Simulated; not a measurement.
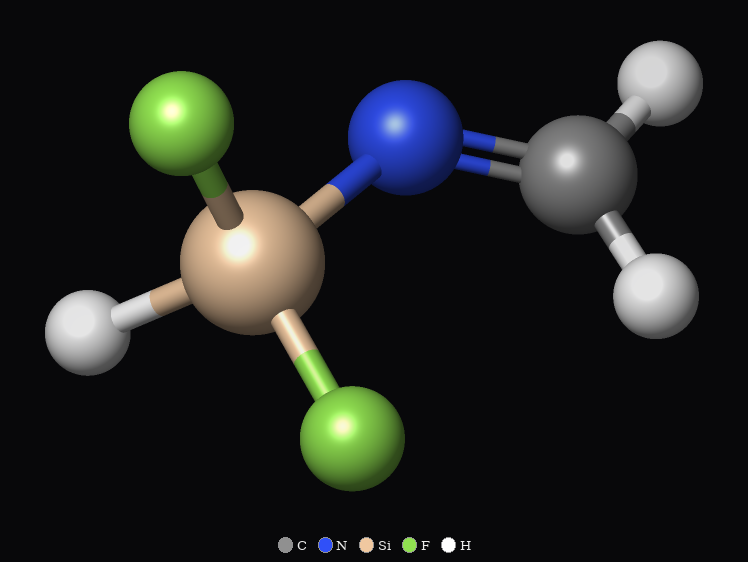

The structure as it stands in the input.

The calculation was set up as follows.

```yaml
crystal:
  periodic: [false, false, false]
  atoms:
    - {symbol: C, position_ang: [0.398858, 1.472455, 0.068205]}
    - {symbol: N, position_ang: [-0.393062, 0.570772, 0.446173]}
    - {symbol: Si, position_ang: [-0.390032, -1.076614, -0.014653]}
    - {symbol: F, position_ang: [0.815047, -1.443260, -0.986462]}
    - {symbol: F, position_ang: [-0.199602, -1.946953, 1.292211]}
    - {symbol: H, position_ang: [0.277723, 2.498801, 0.432558]}
    - {symbol: H, position_ang: [1.236216, 1.307532, -0.624728]}
    - {symbol: H, position_ang: [-1.652848, -1.439932, -0.669203]}
basis:
  gaussian: {orbitals: def2-SVP}
hamiltonian: {xc: {name: revPBE}, dispersion: d4}
md: {timestep: 2 fs, n_steps: 30, ensemble: nvt_nose_hoover, temperature: 1000, initial_velocities: maxwell_boltzmann, seed: 313}
```

It was started with:

```sh
dft run in.yaml --threads 2 --pin off --events-out ev --progress --plain --max-ram 4352MiB
```

Output (its end):

```
mean field -15876.74855201 eV, -583.4597476398 hartree, gradient 1.9e-5 eV, S^2 0.000000; 1 other end points of the search recorded, 0 dependent functions left out
the calculation of the forces begins
reference -15876.74858869 eV, -583.4597489877 hartree; 24, 24 occupied and 65, 65 virtual orbitals, 996 factors
md step    30: t =    60.00 fs  T =   778.4 K  F+E_penalty+E_count = -15877.24206892 eV  E_kin = 0.603681 eV  conserved = -15876.70487800 eV  (28 SCF iters, 7 dispersion substeps)
Total energy: -15877.24210560 eV, -583.4778853996 hartree
Atom 0 at     0.329848     1.474461    -0.193561 Å, force     2.306687     1.640671    -1.560391 eV/Å
Atom 1 at    -0.232333     0.620330     0.509034 Å, force    -1.843787    -2.440686     1.675124 eV/Å
Atom 2 at    -0.377506    -1.085146     0.066586 Å, force    -0.146432     0.661800     0.052484 eV/Å
Atom 3 at     0.891633    -1.238336    -0.954221 Å, force     0.134768    -0.958392    -0.088268 eV/Å
Atom 4 at    -0.356789    -2.191424     1.300138 Å, force     0.244085     0.882074    -0.777797 eV/Å
Atom 5 at     0.208651     2.537176     0.088502 Å, force     0.031212     0.486432    -0.140061 eV/Å
Atom 6 at     1.096028     1.294168    -1.055131 Å, force    -0.962215     0.006553     0.655065 eV/Å
Atom 7 at    -1.684610    -1.194399    -0.669681 Å, force     0.235682    -0.278452     0.183844 eV/Å
Dipole moment:    -0.028588     0.209928    -0.211517 e Å
```

The calculation finished and met its thresholds.

Time and hardware: the calculation behind this (8 atoms in its input) took 40 s of wall time on 2 threads of Arm Neoverse V1. The host was shared with other jobs. The program was a development build.
